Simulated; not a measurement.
**Electron–phonon scattering in ZnGaMo in the AlB2 type**

Aim: how strongly do electrons couple to phonons in ZnGaMo in the AlB2 type, and what resistivity does that give?

Main program and level: unnamed code; DFT PBEsol, scalar-relativistic, plane waves, PAW; PAW set soft_1.

The structure was built from a prototype and need not be the compound's stable phase.

## 1. Starting point

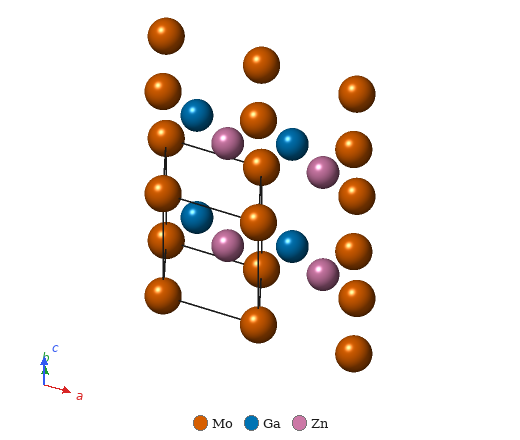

The cell as given, from a free direction (molybdenum orange, gallium blue, zinc pink). 2×1×2 cells are drawn. Some periodic images of atoms are drawn too.

## 2. Rough relaxation

Large forces or a large pressure at the start call for a first relaxation with loose thresholds.

Contents of input.yaml:

```yaml
crystal:
  lattice:
    - [3.81157, 0.0, 0.0]
    - [-1.90579, 3.30092, 0.0]
    - [0.0, 0.0, 4.00215]
  atoms:
    - { symbol: Mo, position: [0.0, 0.0, 0.0] }
    - { symbol: Ga, position: [0.33333333, 0.66666667, 0.5] }
    - { symbol: Zn, position: [0.66666667, 0.33333333, 0.5] }
kpoints:
  mp_grid: { grid: [6, 6, 6] }
hamiltonian:
  xc: pbesol
  pseudopotentials: { kind: paw, paw: { folder: soft_1 }, xc_functional: pbe }
scf:
  occupations: { method: gaussian, width: 0.1 }
output:
  forces: true
  stress: true
  eigenvalues: true
relax:
  adjacent_minimum: "off"
  f_tol: 0.05
  max_steps: 80
  cell: { stress_tol: 0.5 }
```

Command:

```
> dft run input.yaml --threads 4 --pin off --max-ram 12288MiB --backend cpu --events-out ev --progress --plain --runs-dir out
```

Numbers of over 12 decimals in the logs are rounded to 6 here.

Output:

```text
The last accepted step is kept in <dir> (removed where the run ends without a failure and the disk answers)
Engine: dft, aarch64-unknown-linux-gnu
Pseudopotentials: kind: paw
Pseudopotential: Mo, paw, valence charge 14, recommended cutoff 420 eV (normal), soft_1/Mo.paw
Pseudopotential: Ga, paw, valence charge 13, recommended cutoff 420 eV (normal), soft_1/Ga.paw
Pseudopotential: Zn, paw, valence charge 12, recommended cutoff 420 eV (normal), soft_1/Zn.paw
Functional definition: PBEsol
  exchange = pbesol_x
  correlation = pbesol_c
Crystal: 3 atoms, lattice volume = 50.354 Å³
Basis set: ecut = 420 eV, 985 PW (Γ), exchange–correlation on 54×54×54 points (8 copies of the dense FFT grid, shifted against one another)
Bands: 24, of which v1, the nominal top of the filled ones, is band 20 counted from 1 (19 counted from 0)
Symmetry: 12 space group operations
Space group: P-6m2 (ITA 187), of the structure as read, at distance tolerance 3.7e-5 Å
k-points: 28 of 216 (time reversal used)
Non-local potential: Mo, projectors of the file, l = 0: 3, l = 1: 2, l = 2: 2, l = 3: 1
Non-local potential: Ga, projectors of the file, l = 0: 2, l = 1: 2, l = 2: 3, l = 3: 1
Non-local potential: Zn, projectors of the file, l = 0: 2, l = 1: 2, l = 2: 3, l = 3: 1
PAW form: soft (Blöchl's): semilocal exchange-correlation on the pseudo side does not see the compensation charge
PAW frozen core: Mo, regenerated for the run's functional, and the local potential with it (the file was generated under x = pbe(κ = 0.804, μ = 0.219515), c = pbe(β = 0.066725))
PAW frozen core: Ga, regenerated for the run's functional, and the local potential with it (the file was generated under x = pbe(κ = 0.804, μ = 0.219515), c = pbe(β = 0.066725))
PAW frozen core: Zn, regenerated for the run's functional, and the local potential with it (the file was generated under x = pbe(κ = 0.804, μ = 0.219515), c = pbe(β = 0.066725))
PAW one-centre angular grid: Mo, 590 points (default); XC on 64 Gauss nodes
PAW one-centre angular grid: Ga, 590 points (default); XC on 64 Gauss nodes
PAW one-centre angular grid: Zn, 590 points (default); XC on 64 Gauss nodes
Initial density: superposition of atomic densities (chi_scale 0.1, normalization cell, long waves kept (reshape's long-wave potential 0.00 eV rms))
Initial wavefunctions: pseudopotential atomic-orbital guess
Functional: x = pbesol(κ = 0.804, μ = 0.123457), c = pbesol(β = 0.046)
SCF iter   1: F=—  HF=-11922.438067 eV  |F-HF|=—  |Δ(HF+E_count)|=         —  Δρ=1.17e-1  dr2=1.41e1  ethr=3.10e-3  ⟨swp⟩=4.9  Hψ=2863  notcnv=0
preconditioner: auto → Kerker (q_TF=auto, 2.615 Å⁻¹)  [metal: Δε(μ)=0.035 eV  Ē_g=12.139 eV  σ=0.100 eV  W_gap=0.19  n_scr=20 (ndim 8)  ℏωp=29.1 eV  f_vac=0.000  D(μ)=2.99/eV (n_scr^D=22)]
SCF iter   2: F=—  HF=-11919.670313 eV  |F-HF|=—  |Δ(HF+E_count)|=    2.77e0  Δρ=3.66e-2  dr2=1.04e0  ethr=3.10e-3  ⟨swp⟩=3.0  Hψ=1611  notcnv=0  defer=8
SCF iter   3: F=—  HF=-11919.503844 eV  |F-HF|=—  |Δ(HF+E_count)|=   1.66e-1  Δρ=1.48e-2  dr2=4.85e-2  ethr=2.66e-3  ⟨swp⟩=2.2  Hψ=1037  notcnv=0  defer=2
SCF iter   4: F=—  HF=-11919.520073 eV  |F-HF|=—  |Δ(HF+E_count)|=   1.62e-2  Δρ=7.78e-3  dr2=2.07e-2  ethr=1.24e-4  ⟨swp⟩=2.0  Hψ=1320  notcnv=0  defer=2
SCF iter   5: F=—  HF=-11919.506130 eV  |F-HF|=—  |Δ(HF+E_count)|=   1.39e-2  Δρ=2.74e-3  dr2=6.07e-3  ethr=5.31e-5  ⟨swp⟩=2.0  Hψ=1210  notcnv=0  defer=2
SCF iter   6: F=—  HF=-11919.505667 eV  |F-HF|=—  |Δ(HF+E_count)|=   4.63e-4  Δρ=1.11e-3  dr2=8.46e-4  ethr=1.56e-5  ⟨swp⟩=2.9  Hψ=1424  notcnv=0  defer=1
SCF iter   7: F=—  HF=-11919.505526 eV  |F-HF|=—  |Δ(HF+E_count)|=   1.42e-4  Δρ=8.46e-4  dr2=5.26e-4  ethr=2.17e-6  ⟨swp⟩=2.0  Hψ=977  notcnv=0  defer=1
SCF iter   8: F=—  HF=-11919.505447 eV  |F-HF|=—  |Δ(HF+E_count)|=   7.85e-5  Δρ=3.58e-4  dr2=1.34e-4  ethr=1.35e-6  ⟨swp⟩=2.4  Hψ=1181  notcnv=0  defer=1
SCF iter   9: F=—  HF=-11919.505425 eV  |F-HF|=—  |Δ(HF+E_count)|=   2.18e-5  Δρ=8.48e-5  dr2=7.43e-6  ethr=3.44e-7  ⟨swp⟩=2.0  Hψ=733  notcnv=0  defer=1
SCF iter  10: F=—  HF=-11919.505446 eV  |F-HF|=—  |Δ(HF+E_count)|=   2.10e-5  Δρ=2.48e-5  dr2=6.18e-7  ethr=1.90e-8  ⟨swp⟩=1.9  Hψ=750  notcnv=0  defer=1
SCF iter  11: F=-11919.505446 eV  HF=-11919.505446 eV  |F-HF|=1.17e-8  |Δ(HF+E_count)|=   1.05e-7  Δρ=5.65e-6  dr2=1.86e-8  ethr=2.56e-10  ⟨swp⟩=4.7  Hψ=2444  notcnv=0
SCF 1 converged in 11 iterations: F = -11919.505446 eV  dr2 = 1.86e-8
  greatest PAW one-centre occupation: 0.998 electrons in one spin orbital (limit 2), on the Mo atom at site 0 (counted from 0), in its partial waves of l = 0
relax step   1: F+E_penalty+E_count = -11919.50544620 eV  Δ(F+E_penalty+E_count) = +0.000e0 eV  max|allowed force component| = 9.252e-17 eV/Å  Δτ_max = 0.0000 Å  P = -8.314 GPa  Ω = 50.354 Å³  (11 SCF iters, dr2 threshold 1.00e-7 eV, accepted)
Crystal: 3 atoms, lattice volume = 48.330 Å³
Basis set: ecut = 420 eV, 913 PW (Γ), exchange–correlation on 54×54×54 points (8 copies of the dense FFT grid, shifted against one another)
Initial density: handed on by an earlier stage of this run
Initial wavefunctions: those handed on with the density
iter 1 solved again at ethr=1.21e-5 eV; its pass at ethr=3.10e-3 eV (dr2=4.73e-3 eV) is discarded
SCF iter   1: F=—  HF=-11919.983878 eV  |F-HF|=—  |Δ(HF+E_count)|=         —  Δρ=4.22e-3  dr2=4.62e-3  ethr=1.21e-5  ⟨swp⟩=1.3  Hψ=4157  notcnv=0
preconditioner: auto → Kerker (q_TF=auto, 2.632 Å⁻¹)  [metal: Δε(μ)=0.077 eV  Ē_g=11.055 eV  σ=0.100 eV  W_gap=0.40  n_scr=20 (ndim 8)  ℏωp=29.7 eV  f_vac=0.000  D(μ)=1.77/eV (n_scr^D=20)]
SCF iter   2: F=—  HF=-11919.983582 eV  |F-HF|=—  |Δ(HF+E_count)|=   2.96e-4  Δρ=2.51e-3  dr2=1.50e-3  ethr=1.19e-5  ⟨swp⟩=1.5  Hψ=798  notcnv=0
SCF iter   3: F=—  HF=-11919.983700 eV  |F-HF|=—  |Δ(HF+E_count)|=   1.17e-4  Δρ=1.12e-3  dr2=3.89e-4  ethr=3.84e-6  ⟨swp⟩=2.0  Hψ=842  notcnv=0
SCF iter   4: F=—  HF=-11919.983533 eV  |F-HF|=—  |Δ(HF+E_count)|=   1.67e-4  Δρ=4.51e-4  dr2=5.45e-5  ethr=9.97e-7  ⟨swp⟩=2.0  Hψ=1090  notcnv=0
SCF iter   5: F=—  HF=-11919.983524 eV  |F-HF|=—  |Δ(HF+E_count)|=   8.51e-6  Δρ=1.65e-4  dr2=8.69e-6  ethr=1.40e-7  ⟨swp⟩=2.0  Hψ=845  notcnv=0
SCF iter   6: F=—  HF=-11919.983523 eV  |F-HF|=—  |Δ(HF+E_count)|=   1.54e-6  Δρ=3.15e-5  dr2=4.11e-7  ethr=2.23e-8  ⟨swp⟩=2.0  Hψ=1077  notcnv=0
SCF iter   7: F=-11919.983522 eV  HF=-11919.983523 eV  |F-HF|=1.77e-7  |Δ(HF+E_count)|=   3.74e-8  Δρ=2.16e-5  dr2=1.75e-7  ethr=7.69e-10  ⟨swp⟩=6.2  Hψ=3277  notcnv=0
SCF 2 converged in 7 iterations: F = -11919.983522 eV  dr2 = 1.75e-7
[...]
[... from here on, the SCF cycles and remarks between the steps are left out ...]
relax step   4: F+E_penalty+E_count = -11920.73942017 eV  Δ(F+E_penalty+E_count) = -3.364e-1 eV  max|allowed force component| = 2.850e-17 eV/Å  Δτ_max = 0.0000 Å  P = -1.870 GPa  Ω = 45.017 Å³  energy of the carried Pulay correction = +1.485e-3 eV  (8 SCF iters, dr2 threshold 3.00e-7 eV, accepted)
relax step   5: F+E_penalty+E_count = -11920.99419385 eV  Δ(F+E_penalty+E_count) = -2.548e-1 eV  max|allowed force component| = 5.551e-17 eV/Å  Δτ_max = 0.0000 Å  P = -1.455 GPa  Ω = 44.193 Å³  energy of the carried Pulay correction = +1.724e-3 eV  (8 SCF iters, dr2 threshold 3.00e-7 eV, accepted)
relax step   6: F+E_penalty+E_count = -11921.17561108 eV  Δ(F+E_penalty+E_count) = -1.814e-1 eV  max|allowed force component| = 1.079e-16 eV/Å  Δτ_max = 0.0000 Å  P = +2.495 GPa  Ω = 42.717 Å³  energy of the carried Pulay correction = +2.171e-3 eV  (6 SCF iters, dr2 threshold 3.00e-7 eV, accepted)
relax step   7: F+E_penalty+E_count = -11921.43587620 eV  Δ(F+E_penalty+E_count) = -2.603e-1 eV  max|allowed force component| = 6.014e-17 eV/Å  Δτ_max = 0.0000 Å  P = +3.048 GPa  Ω = 42.152 Å³  energy of the carried Pulay correction = +2.339e-3 eV  (6 SCF iters, dr2 threshold 3.00e-7 eV, accepted)
relax step   8: F+E_penalty+E_count = -11921.47859661 eV  Δ(F+E_penalty+E_count) = -4.272e-2 eV  max|allowed force component| = 2.313e-17 eV/Å  Δτ_max = 0.0000 Å  P = -0.058 GPa  Ω = 42.895 Å³  energy of the carried Pulay correction = +2.091e-3 eV  (6 SCF iters, dr2 threshold 3.00e-7 eV, accepted)
relax step   9: F+E_penalty+E_count = -11921.50077779 eV  Δ(F+E_penalty+E_count) = -2.218e-2 eV  max|allowed force component| = 6.014e-17 eV/Å  Δτ_max = 0.0000 Å  P = -3.364 GPa  Ω = 43.647 Å³  energy of the carried Pulay correction = +1.863e-3 eV  (6 SCF iters, dr2 threshold 3.00e-7 eV, accepted)
relax step  10: F+E_penalty+E_count = -11921.51201061 eV  Δ(F+E_penalty+E_count) = -1.123e-2 eV  max|allowed force component| = 6.630e-17 eV/Å  Δτ_max = 0.0000 Å  P = +0.320 GPa  Ω = 42.718 Å³  energy of the carried Pulay correction = +2.151e-3 eV  (6 SCF iters, dr2 threshold 3.00e-7 eV, accepted)
relax step  11: F+E_penalty+E_count = -11921.51608289 eV  Δ(F+E_penalty+E_count) = -4.072e-3 eV  max|allowed force component| = 6.476e-17 eV/Å  Δτ_max = 0.0000 Å  P = +0.583 GPa  Ω = 42.718 Å³  stress off target by 7.57e-1 GPa  SCF on the basis re-selected at this cell (its energy is not comparable with the rows above)  (6 SCF iters)
relax step  12: F+E_penalty+E_count = -11921.51643938 eV  Δ(F+E_penalty+E_count) = -3.565e-4 eV  max|allowed force component| = 8.789e-17 eV/Å  Δτ_max = 0.0000 Å  P = +0.025 GPa  Ω = 42.860 Å³  energy of the carried Pulay correction = -5.330e-5 eV  (6 SCF iters, dr2 threshold 3.00e-7 eV, accepted)
iter 1 solved again at ethr=2.71e-7 eV; its pass at ethr=3.10e-3 eV (dr2=1.06e-4 eV) is discarded
SCF iter   1: F=—  HF=-11921.516487 eV  |F-HF|=—  |Δ(HF+E_count)|=         —  Δρ=7.59e-5  dr2=5.81e-8  ethr=2.71e-7  ⟨swp⟩=2.9  Hψ=4618  notcnv=0
eigensolver tolerance schedule: the retry pair's looser diagonalisation over-reported the residual by 1816.51 of it (diagonalisation noise at 0.19 of the residual, at the tolerance the schedule requests for it); recorded, not acted on — ethr = c·dr2/N_el stays at c = 1.0e-1
preconditioner: auto → none  [metal: Δε(μ)=0.051 eV  Ē_g=11.564 eV  σ=0.100 eV  W_gap=0.27  n_scr=8 (ndim 8)  ℏωp=31.6 eV  f_vac=0.000  D(μ)=2.10/eV (n_scr^D=26)]
SCF iter   2: F=—  HF=-11921.516484 eV  |F-HF|=—  |Δ(HF+E_count)|=   3.41e-6  Δρ=3.84e-5  dr2=2.09e-8  ethr=1.49e-10  ⟨swp⟩=2.3  Hψ=1214  notcnv=0
SCF iter   3: F=—  HF=-11921.516484 eV  |F-HF|=—  |Δ(HF+E_count)|=   5.58e-8  Δρ=7.45e-6  dr2=1.27e-8  ethr=5.35e-11  ⟨swp⟩=2.0  Hψ=942  notcnv=0
iter 4 did not close the SCF: its close was put off for the readings that it lacked (scf_convergence_deferred on its scf_iter line)
SCF iter   4: F=-11921.516484 eV  HF=-11921.516484 eV  |F-HF|=9.82e-11  |Δ(HF+E_count)|=   5.11e-9  Δρ=8.05e-7  dr2=8.88e-11  ethr=3.25e-11  ⟨swp⟩=2.0  Hψ=895  notcnv=0
iter 5 did not close the SCF: its close was put off for the readings that it lacked (scf_convergence_deferred on its scf_iter line)
SCF iter   5: F=-11921.516484 eV  HF=-11921.516484 eV  |F-HF|=1.27e-11  |Δ(HF+E_count)|=  4.37e-11  Δρ=3.30e-7  dr2=6.17e-12  ethr=1.00e-12  ⟨swp⟩=1.6  Hψ=701  notcnv=0
SCF iter   6: F=-11921.516484 eV  HF=-11921.516484 eV  |F-HF|=3.64e-12  |Δ(HF+E_count)|=  3.64e-12  Δρ=7.30e-8  dr2=3.23e-13  ethr=1.00e-12  ⟨swp⟩=2.3  Hψ=1866  notcnv=0
SCF 13 converged in 6 iterations: F = -11921.516484 eV  dr2 = 3.23e-13
relax step  13: F+E_penalty+E_count = -11921.51648375 eV  Δ(F+E_penalty+E_count) = -4.437e-5 eV  max|allowed force component| = 1.049e-16 eV/Å  Δτ_max = 0.0000 Å  P = +0.025 GPa  Ω = 42.860 Å³  stress off target by 4.57e-2 GPa  SCF on the basis re-selected at this cell (its energy is not comparable with the rows above)  (6 SCF iters)
basis re-selected at this cell: Δ(F+E_penalty+E_count) = -4.437e-5 eV, ΔP = -0.000 GPa vs the last step (what re-selecting the basis moved, of the pressure what is left beyond the Pulay correction that the steps carried, after the strain that the cell walked since its last selection, with what the two solves' SCF thresholds leave and, on support functions, any second-order correction that the steps lacked; it is no m [...]
SCF converged after 6 iterations
Free energy (F): -11921.516484 eV
Harris-Foulkes:  -11921.516484 eV  (|F-HF|=3.64e-12)
Internal energy: -11921.505984 eV  (E = F + TS)
E sigma→0 (E₀):  -11921.511234 eV
Entropy (-TS):   -0.010500 eV (-3.500 meV/atom)
Fermi energy:    15.817962 eV
--- Per-component energies (eV) ---
  E_band       = 30.228449
  E_kinetic    = 685.812344
  E_local      = -3496.227781  (includes V_loc(G=0)·N_el)
  E_nonlocal   = 876.994777
  E_hartree    = 1639.247102
  E_xc         = -318.022419
  E_vxc        = -329.599385  (∫ρ·V_xc dr)
  E_paw        = -6964.866874  (= ΣΔE_a)
  E_vpaw       = -985.245237  (= ΣTr[D̂ρ^β])
  E_aug_tail   = -0.000452  (compensation charges beyond the density's cutoff)
  E_ewald      = -4346.312315
  E_core_change = 1.869635  (= ΣΔE_core)
  E_smearing   = -0.010500  (= −TS)
  E_closure    = 0.000000  (closes the sum)
  Σ components = -11921.516484   (vs F -11921.516484, Δ=0.00e0)
--- Forces (eV/Å), atoms counted from 1 ---
  atom   1  Mo    -0.00000000     0.00000000    -0.00000000
  atom   2  Ga    -0.00000000    -0.00000000    -0.00000000
  atom   3  Zn     0.00000000    -0.00000000     0.00000000
  max |Σ_I F_I| component: 7.40e-17 eV/Å
--- Stress (GPa, compression-positive) ---
        0.045709      -0.000000       0.000000
       -0.000000       0.045709      -0.000000
        0.000000      -0.000000      -0.017235
  P = ⅓ Tr σ = 0.0247 GPa (0.247 kbar)
--- Band table (eV; the first three rows and the last of 28) ---
  k-point 0: bands = [... 16 lower, 12.3555, 12.9698, 16.0236, 17.8333, 17.8333, 18.7995, 18.7995, 21.5780]
  k-point 1: bands = [... 16 lower, 12.9476, 13.9147, 15.8751, 15.8751, 16.4383, 20.8610, 20.8946, 20.8946]
  k-point 2: bands = [... 16 lower, 14.1995, 14.1995, 14.4496, 14.4496, 17.7560, 19.2110, 19.9730, 19.9730]
  k-point 27: bands = [... 16 lower, 12.9269, 13.9037, 15.1496, 16.8529, 17.8179, 17.8731, 17.8776, 18.9538]
--- Relaxed structure (11 steps of the walk, 11 accepted, 2 SCFs on fresh bases) ---
  F+E_penalty+E_count = -11921.51648375 eV   max|allowed force component| = 1.049e-16 eV/Å   (the final SCF, on the basis selected at the relaxed cell)
  cell:  # Å, volume = 42.8597 Å³
    - [4.273716, 3.2367627635943768e-6, 0.0]
    - [-2.136861, 3.701145, 0.0]
    - [0.0, 0.0, 2.709610]
  atoms:
    - { symbol: Mo, position: [0, 0, 0.0] }
    - { symbol: Ga, position: [0.333333, 0.666667, 0.5] }
    - { symbol: Zn, position: [0.666667, 0.333333, 0.5] }
```

Wall time 18 s (4 threads of Arm Neoverse V2, shared host); peak memory 0.4 GiB.

Step by step:

| step | energy less that of the first step (eV) | largest force component (eV/Å) | pressure (GPa) | volume (Å³) |
| --- | --- | --- | --- | --- |
| 1 | 0.0000 | 0.0000 | -8.31 | 50.35 |
| 2 | -0.4781 | 0.0000 | -6.30 | 48.33 |
| 3 | -0.8976 | 0.0000 | -4.33 | 46.62 |
| 4 | -1.2340 | 0.0000 | -1.87 | 45.02 |
| 5 | -1.4887 | 0.0000 | -1.45 | 44.19 |
| 6 | -1.6702 | 0.0000 | 2.49 | 42.72 |
| 7 | -1.9304 | 0.0000 | 3.05 | 42.15 |
| 8 | -1.9732 | 0.0000 | -0.06 | 42.90 |
| 9 | -1.9953 | 0.0000 | -3.36 | 43.65 |
| 10 | -2.0066 | 0.0000 | 0.32 | 42.72 |
| 11* | -2.0106 | 0.0000 | 0.58 | 42.72 |
| 12 | -2.0110 | 0.0000 | 0.02 | 42.86 |
| 13* | -2.0110 | 0.0000 | 0.02 | 42.86 |

Relaxation steps marked * repeat the geometry before them on a plane-wave basis chosen anew for their cell, so energy and pressure can jump there.

The run keeps the 12 symmetry operations that it works with, so distortions that break them were not tested.

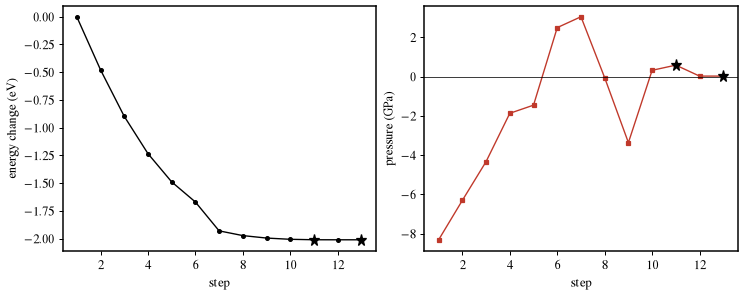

Energy and pressure along the relaxation. Stars mark steps on a basis chosen anew.

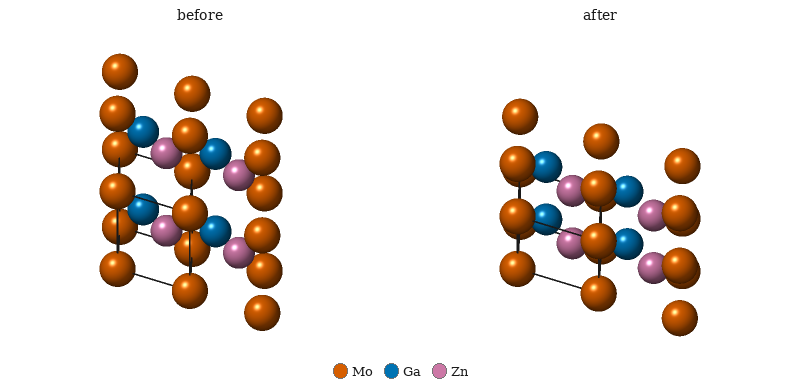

The structure before and after the relaxation, drawn at the same scale.

| cell as run | before | after | change |
| --- | --- | --- | --- |
| a (Å) | 3.812 | 4.274 | +12.1 % |
| b (Å) | 3.812 | 4.274 | +12.1 % |
| c (Å) | 4.002 | 2.710 | -32.3 % |
| volume (Å³/atom) | 16.78 | 14.29 | -14.9 % |

Final coordinates:

```cif
data_structure
_symmetry_space_group_name_H-M 'P 1'
_symmetry_Int_Tables_number 1
_cell_length_a 4.2737
_cell_length_b 4.2737
_cell_length_c 2.7096
_cell_angle_alpha 90.000
_cell_angle_beta 90.000
_cell_angle_gamma 120.000
_cell_volume 42.86
loop_
_atom_site_label
_atom_site_type_symbol
_atom_site_fract_x
_atom_site_fract_y
_atom_site_fract_z
_atom_site_occupancy
Mo1 Mo 0.00000 0.00000 0.00000 1
Ga2 Ga 0.33333 0.66667 0.50000 1
Zn3 Zn 0.66667 0.33333 0.50000 1
```

Numbers from this step:

```
pressure          : 0.02473 GPa
volume per atom   : 14.29 Å³/atom
metallic on mesh  : yes
gap on the k-mesh : 0 eV
```

The largest force is now zero by symmetry and the largest stress component 0.046 GPa.

## 3. Relaxation

The structure is brought to rest under this functional.

input.yaml, the sections that differ from step 2:

```yaml
crystal:
  lattice:
    - [4.2737156774, 3.2368e-06, 0.0]
    - [-2.1368606418, 3.7011447268, 0.0]
    - [0.0, 0.0, 2.7096102428]
  atoms:
    - { symbol: Mo, position: [0.0, 0.0, 0.0] }
    - { symbol: Ga, position: [0.3333333333, 0.6666666667, 0.5] }
    - { symbol: Zn, position: [0.6666666667, 0.3333333333, 0.5] }
kpoints:
  mp_grid: { grid: [9, 9, 10] }
relax:
  adjacent_minimum: "off"
  f_tol: 0.005
  max_steps: 80
  cell: { stress_tol: 0.05 }
# hamiltonian, scf, output: as in step 2
```

Output:

```text
[the first part of the log is left out]
  E_paw        = -6964.841557  (= ΣΔE_a)
  E_vpaw       = -985.182640  (= ΣTr[D̂ρ^β])
  E_aug_tail   = -0.000450  (compensation charges beyond the density's cutoff)
  E_ewald      = -4346.919630
  E_core_change = 1.869635  (= ΣΔE_core)
  E_smearing   = -0.008396  (= −TS)
  E_closure    = -0.000000  (closes the sum)
  Σ components = -11921.529582   (vs F -11921.529582, Δ=0.00e0)
[...]
--- Stress (GPa, compression-positive) ---
       -0.000436       0.000000       0.000000
        0.000000      -0.000436       0.000000
        0.000000       0.000000       0.000841
  P = ⅓ Tr σ = -0.0000 GPa (-0.000 kbar)
--- Band table (eV; the first three rows and the last of 72) ---
[...]
--- Relaxed structure (4 steps of the walk, 4 accepted, 1 SCFs on fresh bases) ---
[...]
cell:  # Å, volume = 42.8467 Å³
    - [4.276784, 3.239094461841578e-6, 0.0]
    - [-2.138395, 3.703802, 0.0]
    - [0.0, 0.0, 2.704908]
  atoms:
    - { symbol: Mo, position: [0, 0, 0.0] }
    - { symbol: Ga, position: [0.333333, 0.666667, 0.5] }
    - { symbol: Zn, position: [0.666667, 0.333333, 0.5] }
```

Wall time 12 s (4 threads); peak memory 0.45 GiB; 46 s of CPU time.

Relaxation path:

| step | energy less that of the first step (eV) | largest force component (eV/Å) | pressure (GPa) | volume (Å³) |
| --- | --- | --- | --- | --- |
| 1 | 0.0000 | 0.0000 | -0.07 | 42.86 |
| 2 | -0.0001 | 0.0000 | 0.12 | 42.82 |
| 3 | -0.0001 | 0.0000 | -0.06 | 42.86 |
| 4 | -0.0001 | 0.0000 | 0.00 | 42.85 |
| 5 | -0.0001 | 0.0000 | 0.00 | 42.85 |

The log counts 1 steps on a newly chosen plane-wave basis, not all of them marked here; energy and pressure can jump at such steps.

| conventional cell, symmetrised | before | after | change |
| --- | --- | --- | --- |
| a (Å) | 4.274 | 4.277 | +0.1 % |
| b (Å) | 4.274 | 4.277 | +0.1 % |
| c (Å) | 2.710 | 2.705 | -0.2 % |
| volume (Å³/atom) | 14.29 | 14.28 | -0.0 % |

Final coordinates:

```
Mo Ga Zn
1.0
     4.27678    0.00000    0.00000
    -2.13839    3.70380    0.00000
     0.00000    0.00000    2.70491
Mo Ga Zn
1 1 1
Direct
  0.00000 0.00000 0.00000
  0.33333 0.66667 0.50000
  0.66667 0.33333 0.50000
```

This step gave:

- pressure: -1.04e-5 GPa
- volume per atom: 14.28 Å³/atom

The largest force is now zero by symmetry and the largest stress component 8.4e-4 GPa.

(Part 1 of 4 ends here.)

[Logs are printed without paths, hosts, clocks, repeated set-up lines and the standing remarks that a program may print on its own settings, such as how far it seeks lower states.]

[Hosts, paths, dates, database ids (printed as entryN), source tags and the programs' standing remarks are cut or masked in the printed files.]
